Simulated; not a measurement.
# Be(0001) + 1 ML Li (top) / vacuum / Be(0001) under bias, part 2 of 2

How does Be(0001) + 1 ML Li (top) / vacuum / Be(0001) conduct as the bias rises, and where does the voltage fall?

unnamed code; plane-wave DFT, PBE, PAW files; relaxation of a short slab with its outermost layers held (the session's first sound run).

So far. Step 2 (Relaxation of a short slab): The largest force component on a free atom ends at 0.0071 eV/Å, under the tolerance of 0.03, after 5 steps.

### 3. Current against voltage

This step: plane-wave DFT, PBE, PAW files; density and current solved under bias between two reservoirs (Landauer), middle relaxed in a short slab, bulk layers laid on.

System of this step: Be(0001) + 1 ML Li (top) / vacuum / Be(0001). The cell holds 28 atoms: 27 Be and 1 Li. Cell: a = 2.287 Å, b = 2.287 Å, c = 65.911 Å, α = 90.0°, β = 90.0°, γ = 120.0°. It derives from Be. Regions: left lead, 15 atoms (14 Be and 1 Li); right lead, 13 atoms (13 Be). Vacuum lies along c.

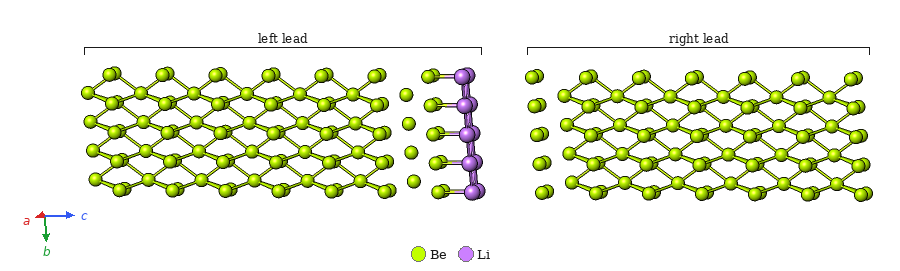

The cell of this step (beryllium green, lithium purple). Bonds to atoms that aren't drawn are left out. 1×4×1 cells are drawn. Some periodic images of atoms are drawn too.

input.yaml reads:

```yaml
crystal:
  lattice:
    - [2.2866, 0.0, 0.0]
    - [-1.1433, 1.9802536883, 0.0]
    - [0.0, 0.0, 65.9114414603]
  atoms:
    - { symbol: Be, position: [0.3333333333, 0.6666666667, 0.106203109] }
    - { symbol: Be, position: [0.0, 0.0, 0.1333857947] }
    - { symbol: Be, position: [0.3333333333, 0.6666666667, 0.1605684805] }
    - { symbol: Be, position: [0.0, 0.0, 0.1877511662] }
    - { symbol: Be, position: [0.3333333333, 0.6666666667, 0.2149338519] }
    - { symbol: Be, position: [0.0, 0.0, 0.2421165377] }
    - { symbol: Be, position: [0.3333333333, 0.6666666667, 0.2692992234] }
    - { symbol: Be, position: [0.0, 0.0, 0.2964819092] }
    - { symbol: Be, position: [0.3333333333, 0.6666666667, 0.3236645949] }
    - { symbol: Be, position: [0.0, 0.0, 0.3508472806] }
    - { symbol: Be, position: [0.3333333333, 0.6666666667, 0.3780299664] }
    - { symbol: Be, position: [0.0, 0.0, 0.4052126521] }
    - { symbol: Be, position: [0.3333333333, 0.6666666667, 0.4326595696] }
    - { symbol: Be, position: [0.0, 0.0, 0.4602650461] }
    - { symbol: Li, position: [0.0, 0.0, 0.4950221855] }
    - { symbol: Be, position: [0.0, 0.0, 0.5667307589] }
    - { symbol: Be, position: [0.3333333333, 0.6666666667, 0.5947873479] }
    - { symbol: Be, position: [0.0, 0.0, 0.6219700336] }
    - { symbol: Be, position: [0.3333333333, 0.6666666667, 0.6491527194] }
    - { symbol: Be, position: [0.0, 0.0, 0.6763354051] }
    - { symbol: Be, position: [0.3333333333, 0.6666666667, 0.7035180908] }
    - { symbol: Be, position: [0.0, 0.0, 0.7307007766] }
    - { symbol: Be, position: [0.3333333333, 0.6666666667, 0.7578834623] }
    - { symbol: Be, position: [0.0, 0.0, 0.7850661481] }
    - { symbol: Be, position: [0.3333333333, 0.6666666667, 0.8122488338] }
    - { symbol: Be, position: [0.0, 0.0, 0.8394315195] }
    - { symbol: Be, position: [0.3333333333, 0.6666666667, 0.8666142053] }
    - { symbol: Be, position: [0.0, 0.0, 0.893796891] }
kpoints:
  mp_grid: { grid: [10, 10, 1] }
hamiltonian:
  xc: pbe
scf:
  occupations: { method: fermi_dirac, width: 0.1 }
  max_iter: 80
output:
  current_voltage:
    leads: [[4, 6], [22, 24]]
    bias: [0.5, -0.5, 1.0, -1.0]
    kmesh: [22, 22]
    de: 0.036
    electrode_ends: [14, 15]
  write_potential: true
  write_density: true
  volumetric_format: npy
  elf: true
```

The run is started by

```console
dft run input.yaml --threads 8 --pin off --max-ram 14336MiB --backend cpu --events-out ev --progress --plain --runs-dir out
```

Numbers of over 12 decimals in the logs are rounded to 6 here.

Output:

```text
[...]
Crystal: 28 atoms, lattice volume = 298.450 Å³
Basis set: ecut = 420 eV, 5801 PW (Γ)
Bands: 57, of which v1, the nominal top of the filled ones, is band 29 counted from 1 (28 counted from 0)
Symmetry: 6 space group operations
[...]
k-points: 14 of 100 (time reversal used)
[...]
SCF iter   1: F=—  HF=-2706.799410 eV  |F-HF|=—  |Δ(HF+E_count)|=         —  Δρ=6.90e-3  dr2=3.91e1  ethr=1.77e-3  ⟨swp⟩=9.9  Hψ=5695  notcnv=0  defer=149
[...]
SCF iter   8: F=-2706.513979 eV  HF=-2706.513979 eV  |F-HF|=4.83e-8  |Δ(HF+E_count)|=   1.01e-8  Δρ=1.85e-6  dr2=5.95e-8  ethr=1.75e-10  ⟨swp⟩=21.1  Hψ=5039  notcnv=0
SCF 1 converged in 8 iterations: F = -2706.513979 eV  dr2 = 5.95e-8
[...]
bias +0 V, iteration  1: dr2 8.05e-2 eV, mean Fermi level 4.6306 eV
bias +0 V, iteration  2: dr2 7.58e-4 eV, mean Fermi level 4.6329 eV
bias +0 V, iteration  3: dr2 7.62e-5 eV, mean Fermi level 4.6331 eV
bias +0 V, iteration  4: dr2 1.52e-6 eV, mean Fermi level 4.6331 eV
bias +0 V, iteration  5: dr2 1.40e-7 eV, mean Fermi level 4.6331 eV
bias +0 V, iteration  6: dr2 8.47e-9 eV, mean Fermi level 4.6331 eV
bias +0.5 V, iteration  1: dr2 4.81e1 eV, mean Fermi level 4.6277 eV
bias +0.5 V, iteration  2: dr2 5.35e0 eV, mean Fermi level 4.6284 eV
bias +0.5 V, iteration  3: dr2 1.24e-1 eV, mean Fermi level 4.6153 eV
bias +0.5 V, iteration  4: dr2 3.28e-3 eV, mean Fermi level 4.6163 eV
bias +0.5 V, iteration  5: dr2 5.09e-4 eV, mean Fermi level 4.6169 eV
bias +0.5 V, iteration  6: dr2 2.08e-5 eV, mean Fermi level 4.6170 eV
bias +0.5 V, iteration  7: dr2 1.38e-6 eV, mean Fermi level 4.6171 eV
bias +0.5 V, iteration  8: dr2 3.13e-7 eV, mean Fermi level 4.6171 eV
bias +0.5 V, iteration  9: dr2 4.06e-9 eV, mean Fermi level 4.6171 eV
bias -0.5 V, iteration  1: dr2 3.40e-1 eV, mean Fermi level 4.6394 eV
bias -0.5 V, iteration  2: dr2 5.15e-2 eV, mean Fermi level 4.6389 eV
bias -0.5 V, iteration  3: dr2 8.09e-3 eV, mean Fermi level 4.6392 eV
bias -0.5 V, iteration  4: dr2 3.25e-4 eV, mean Fermi level 4.6393 eV
bias -0.5 V, iteration  5: dr2 1.14e-4 eV, mean Fermi level 4.6393 eV
bias -0.5 V, iteration  6: dr2 2.98e-6 eV, mean Fermi level 4.6394 eV
bias -0.5 V, iteration  7: dr2 3.81e-7 eV, mean Fermi level 4.6394 eV
bias -0.5 V, iteration  8: dr2 1.54e-7 eV, mean Fermi level 4.6394 eV
bias -0.5 V, iteration  9: dr2 2.10e-8 eV, mean Fermi level 4.6395 eV
bias +1 V, iteration  1: dr2 2.46e0 eV, mean Fermi level 4.5882 eV
bias +1 V, iteration  2: dr2 5.31e-1 eV, mean Fermi level 4.5962 eV
bias +1 V, iteration  3: dr2 1.56e-2 eV, mean Fermi level 4.5991 eV
bias +1 V, iteration  4: dr2 7.19e-4 eV, mean Fermi level 4.5980 eV
bias +1 V, iteration  5: dr2 3.32e-4 eV, mean Fermi level 4.5982 eV
bias +1 V, iteration  6: dr2 2.03e-4 eV, mean Fermi level 4.5983 eV
bias +1 V, iteration  7: dr2 8.63e-5 eV, mean Fermi level 4.5983 eV
bias +1 V, iteration  8: dr2 1.27e-5 eV, mean Fermi level 4.5984 eV
bias +1 V, iteration  9: dr2 7.11e-6 eV, mean Fermi level 4.5984 eV
bias +1 V, iteration 10: dr2 9.95e-7 eV, mean Fermi level 4.5985 eV
bias +1 V, iteration 11: dr2 2.60e-7 eV, mean Fermi level 4.5985 eV
bias +1 V, iteration 12: dr2 2.09e-8 eV, mean Fermi level 4.5985 eV
bias -1 V, iteration  1: dr2 1.23e0 eV, mean Fermi level 4.6498 eV
bias -1 V, iteration  2: dr2 1.06e0 eV, mean Fermi level 4.6455 eV
bias -1 V, iteration  3: dr2 3.78e-2 eV, mean Fermi level 4.6460 eV
bias -1 V, iteration  4: dr2 6.00e-3 eV, mean Fermi level 4.6460 eV
bias -1 V, iteration  5: dr2 1.46e-2 eV, mean Fermi level 4.6459 eV
bias -1 V, iteration  6: dr2 5.00e-3 eV, mean Fermi level 4.6476 eV
bias -1 V, iteration  7: dr2 2.26e-3 eV, mean Fermi level 4.6465 eV
bias -1 V, iteration  8: dr2 4.77e-4 eV, mean Fermi level 4.6472 eV
bias -1 V, iteration  9: dr2 1.37e-4 eV, mean Fermi level 4.6471 eV
bias -1 V, iteration 10: dr2 7.57e-7 eV, mean Fermi level 4.6474 eV
bias -1 V, iteration 11: dr2 9.44e-8 eV, mean Fermi level 4.6474 eV
transmission: 205 of 2028 steps passed
transmission: 416 of 2028 steps passed
[...]
transmission: 2028 of 2028 steps passed
WARN: The output density's exchange-correlation potential varies sharply where the density is thin. Do not read a vacuum level from v_tot or v_xc, or from such a field of the output density. On a cell that repeats whose density bears no net charge and no dipole along the vacuum's axis use v_es (v_loc + v_h of the components); under efield.dipole_correction with no amplitude use v_es + v_field, which holds any externa [...]
SCF converged after 8 iterations
Free energy (F): -2706.513979 eV
[...]
Internal energy: -2706.348118 eV  (E = F + TS)
E sigma→0 (E₀):  -2706.431049 eV
Entropy (-TS):   -0.165861 eV (-5.924 meV/atom)
Fermi energy:    4.625412 eV
[...]
--- Band table (eV; the first three rows and the last of 14) ---
  k-point 0: bands = [... 25 lower, 0.0417, 0.3263, 1.8018, 2.0439, 2.0638, 3.1391, 6.1556, 6.2969, ... 24 higher]
  k-point 1: bands = [... 25 lower, 0.3869, 0.6782, 2.1336, 2.3704, 2.3900, 3.4057, 6.2610, 6.4033, ... 24 higher]
  k-point 2: bands = [... 25 lower, 1.4021, 1.7200, 3.1075, 3.3283, 3.3455, 4.1751, 6.4990, 6.6446, ... 24 higher]
  k-point 13: bands = [... 25 lower, 4.3932, 4.4729, 4.4836, 4.4953, 4.6320, 4.6720, 4.7995, 4.8200, ... 24 higher]
--- Current–voltage curve ---
  leads      : [4, 6] from 7.00 to 26.71 and [22, 24] from 39.20 to 58.91 Å, reservoirs outside 19.54 and 46.37
  electrodes : end at 32.63 and 37.35 Å
  density    : 79 bands, filled at a thermal energy of 1.000e-1 eV; current at 300 K
  bias (V)   current (A)   every other point   every other energy   edges, levels   drop (V)   electrons moved   misfit (meV)   iterations
        +0      0.0000e0            0.0000e0             0.0000e0        0.0000e0     +0.000            0.00e0           80.1   6
      +0.5     2.1009e-8           1.4373e-8            2.0998e-8      1.4935e-11     +0.493           4.91e-3           82.0   9
      -0.5    -2.1545e-8          -1.3394e-8           -2.1527e-8      8.8381e-12     -0.489          -1.75e-3           71.8   9
        +1     4.1728e-8           2.1070e-8            4.1724e-8      9.2168e-12     +0.986           1.06e-2           81.9   12
        -1    -5.2963e-8          -2.3974e-8           -5.2992e-8      1.8069e-12     -0.968          -1.45e-3           54.5   11
  At 0 V the conductance is 7.6993e-8 S, 1.7003e12 S/m².
```

The job ended after 65 s (8 threads of Arm Neoverse V2, shared host; peak memory 1.4 GiB; 7.4 min of CPU time).

This step gave:

| Item | Value |
| --- | --- |
| free energy | -2706.5140 eV |
| energy at zero smearing | -2706.4310 eV |
| Fermi energy | 4.625 eV |
| conductance at 0 V | 1.70e12 S/m² |
| conductance at 0 V per cell | 9.94e-4 G₀ |
| current at 0.5 V | 2.10e-8 A |
| voltage drop at 0.5 V | 0.4935 V |
| current at -0.5 V | -2.15e-8 A |
| voltage drop at -0.5 V | -0.4894 V |
| current at 1 V | 4.17e-8 A |
| voltage drop at 1 V | 0.9863 V |
| current at -1 V | -5.30e-8 A |
| voltage drop at -1 V | -0.9678 V |
| cell area | 4.528 Å² |
| I/V at the lowest positive bias, per cell | 5.42e-4 G₀ |

Cell area 4.528 Å². Current through one cell, I against bias:

```
bias (V)  current through one cell, I (nA)
  -1.000                             -53.0
  -0.500                             -21.5
   0.000                                 0
   0.500                              21.0
   1.000                              41.7
```

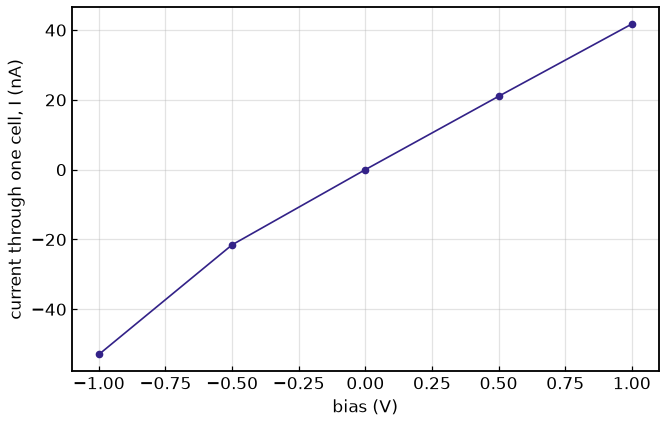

Current through one cell, I, plotted against bias.

Curves for up to five of the biases; the window between the two Fermi levels is ±V/2. Table of transmission per spin, zone mean by energy, zero at the mean Fermi level; read off at these points:

```
energy (eV)      0 V   0.5 V  -0.5 V      1 V     -1 V
      -0.70        -       -       -   3.7e-4   5.3e-4
      -0.65        -       -       -   4.3e-4   5.6e-4
      -0.60        -       -       -   4.1e-4   5.8e-4
      -0.50        -  6.5e-4  7.0e-4   3.8e-4   5.9e-4
      -0.40        -  8.2e-4  7.7e-4   3.8e-4   5.3e-4
      -0.32        -  7.9e-4  7.9e-4   2.5e-4   4.5e-4
      -0.30        -  7.3e-4  7.9e-4   2.6e-4   4.4e-4
      -0.20  0.00108  7.2e-4  7.5e-4   2.8e-4   4.3e-4
      -0.14  0.00111  7.0e-4  6.1e-4   2.6e-4   4.1e-4
      -0.10  0.00110  6.7e-4  6.0e-4   2.2e-4   3.6e-4
       0.00   9.9e-4  4.9e-4  5.4e-4   2.2e-4   2.8e-4
       0.10   9.2e-4  4.7e-4  5.1e-4   6.8e-4   6.4e-4
       0.20   6.5e-4  4.0e-4  4.0e-4   7.6e-4   8.5e-4
       0.29        -  5.6e-4  6.4e-4   6.7e-4   9.1e-4
       0.30        -  5.6e-4  4.7e-4   6.8e-4   9.2e-4
       0.40        -  3.1e-4  2.1e-4  0.00108  0.00116
       0.43        -  3.4e-4  2.1e-4  0.00117  0.00153
       0.50        -  1.1e-4  1.4e-4  0.00117  0.00159
       0.60        -       -       -   8.5e-4  0.00112
       0.70        -       -       -   7.1e-4   9.0e-4
```

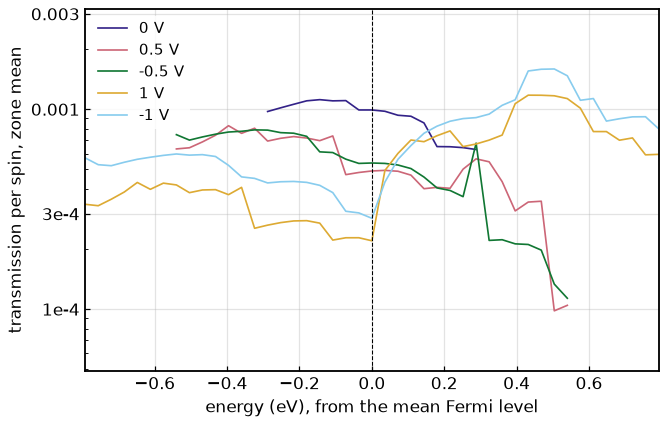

Transmission per spin, zone mean against energy.

Table of open channels of the leads at 0 V, zone mean by energy, zero at the Fermi level:

```
energy (eV)  channels left  channels right
     -0.288          0.248           0.223
     -0.252          0.223           0.223
     -0.216          0.223           0.223
     -0.180          0.223           0.223
     -0.144          0.223           0.223
     -0.108          0.198           0.198
     -0.072          0.198           0.198
     -0.036          0.198           0.186
      0.000          0.186           0.186
      0.036          0.186           0.186
      0.072          0.186           0.186
      0.108          0.161           0.161
      0.144          0.161           0.161
      0.180          0.136           0.136
      0.216          0.136           0.136
      0.252          0.136           0.136
      0.288          0.136           0.136
```

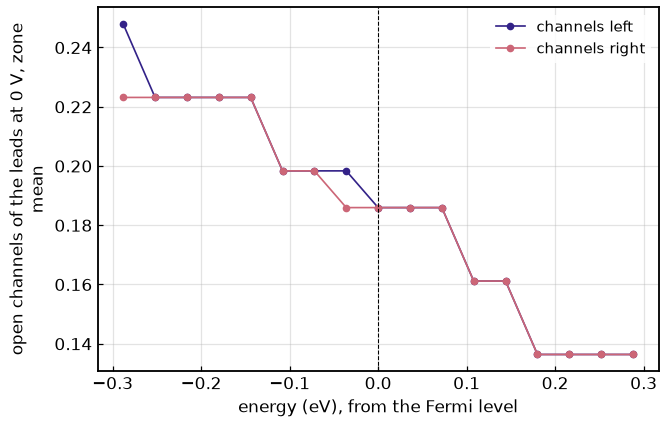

Open channels of the leads at 0 V, zone mean against energy.

Hartree potential energy less that at 0 V, planar mean against z:

```
z (Å)  0.5 V (eV)  -0.5 V (eV)  1 V (eV)  -1 V (eV)
   10       0.234       -0.243     0.465     -0.485
   20       0.233       -0.238     0.462     -0.471
   30       0.227       -0.191     0.459     -0.341
   40      -0.259        0.239    -0.524      0.455
   50      -0.259        0.253    -0.521      0.505
   60      -0.258        0.248    -0.519      0.500
```

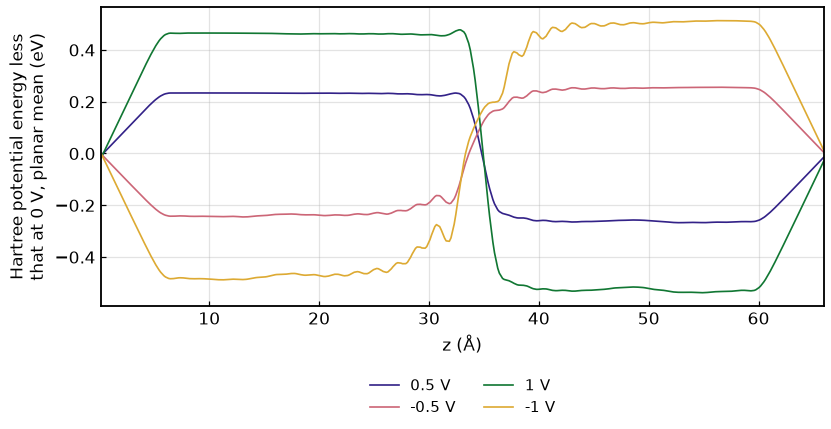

Hartree potential energy less that at 0 V, planar mean, plotted against z.

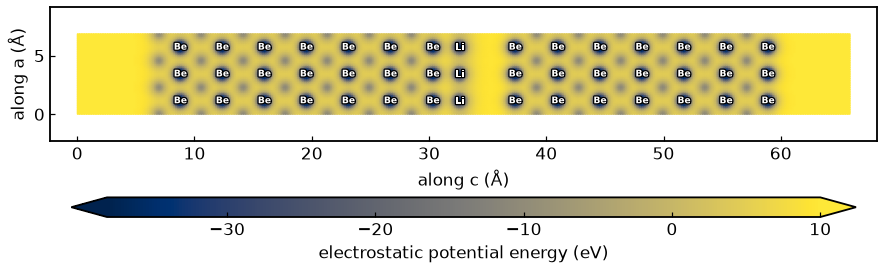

Electrostatic potential energy in the ca plane at fractional y = 1.000, with atoms of Be and Li within 0.2 Å of it. With pseudopotentials it is smooth inside the atoms' cores, unlike the true potential. The map starts off the cell's origin, so that atoms lie inside it.

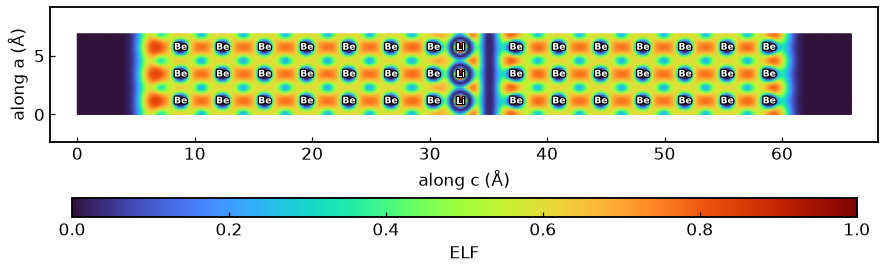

ELF in the ca plane at fractional y = 1.000, with atoms of Be and Li within 0.2 Å of it. It is the smooth field of the valence electrons, not physical close to the nuclei. The map starts off the cell's origin, so that atoms lie inside it.

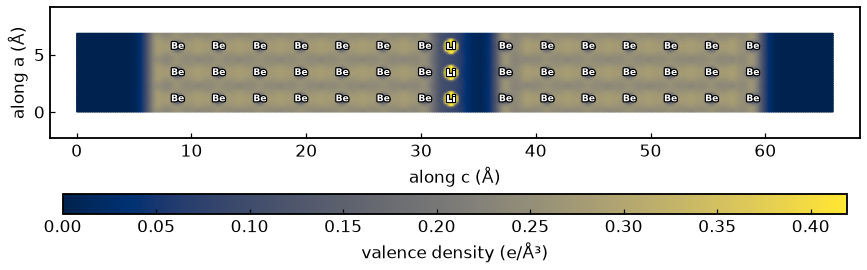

Valence density in the ca plane at fractional y = 1.000, with atoms of Be and Li within 0.2 Å of it. It is the smooth field of the valence electrons, not physical close to the nuclei. The map starts off the cell's origin, so that atoms lie inside it.

The biased cycles converged, and the potential of a lead differs from one period to the next by at most 82 meV, more than the few hundredths of an eV wanted.

By hand: at 1 V the transmission averages 5.3e-4 per spin between −V/2 and V/2, so I ≈ G0 T V = 7.748×10⁻⁵ S × 5.3e-4 × 1 V = 4.1e-8 A, against 4.2e-8 A from the program's sum.

### 4. Differences of the sweep

This step: plane-wave DFT, PBE, PAW files; density and current solved under bias between two reservoirs (Landauer), differences of the sweep.

dI/dV by differences against bias:

```
bias (V)  dI/dV by differences (G0 a cell)
  -0.750                            8.1e-4
  -0.250                            5.6e-4
   0.250                            5.4e-4
   0.750                            5.3e-4
```

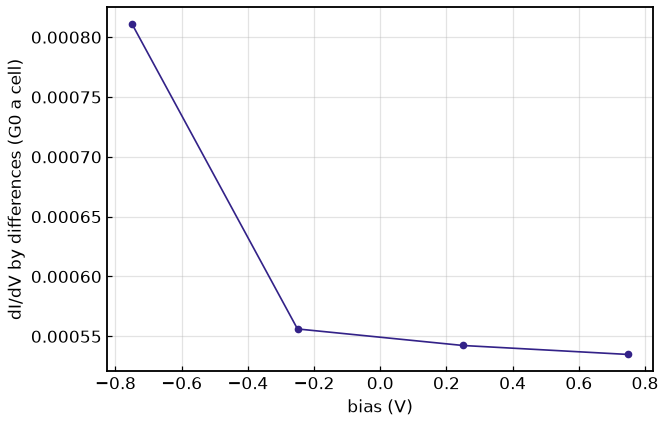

dI/dV by differences, plotted against bias.

Rectification, by row:

```
|V| (V)  I(+V) / |I(-V)|
    0.5           0.9751
      1           0.7879
```

### 5. Results

```yaml
conductance_at_0_v: 1.7e12 S/m²
current_density_at_minus_1_v: -1.17e12 A/m²
current_density_at_minus_0p5_v: -4.76e11 A/m²
current_density_at_0p5_v: 4.64e11 A/m²
current_density_at_1_v: 9.22e11 A/m²
voltage_drop_at_1_v: 0.986 V
```

**Reading.** The junction passes 9.2e11 A/m² at 1 V and has a conductance of 1.7e12 S/m² at 0 V. With 9.9e-4 G0 per surface cell the junction is in the tunnelling regime. 98.6 % of the bias falls between the cuts in the two leads at 1 V, the rest at the reservoirs. The conductance at 0 V is 1.8 times I/V at 0.5 V: the 0 V transmission averaged over ±0.25 eV is 9.6e-4; the step from there to 5.4e-4 is the change of the transmission under bias. The leads' potential fails to repeat by up to 82 meV, more than the few hundredths of an eV wanted. On every other k-point the current differs by up to 55 % (at -1 V), so these currents give the order of magnitude alone. After relaxation the Li layer stands 2.3 Å over the lower face and 4.7 Å under the upper one. A full monolayer in a 1×1 cell is an idealisation; many of these adsorbates order at lower coverage.

[Logs are printed without paths, hosts, clocks, repeated set-up lines and the standing remarks that a program may print on its own settings, such as how far it seeks lower states.]

[Hosts, paths, dates, database ids (printed as entryN), source tags and the programs' standing remarks are cut or masked in the printed files.]
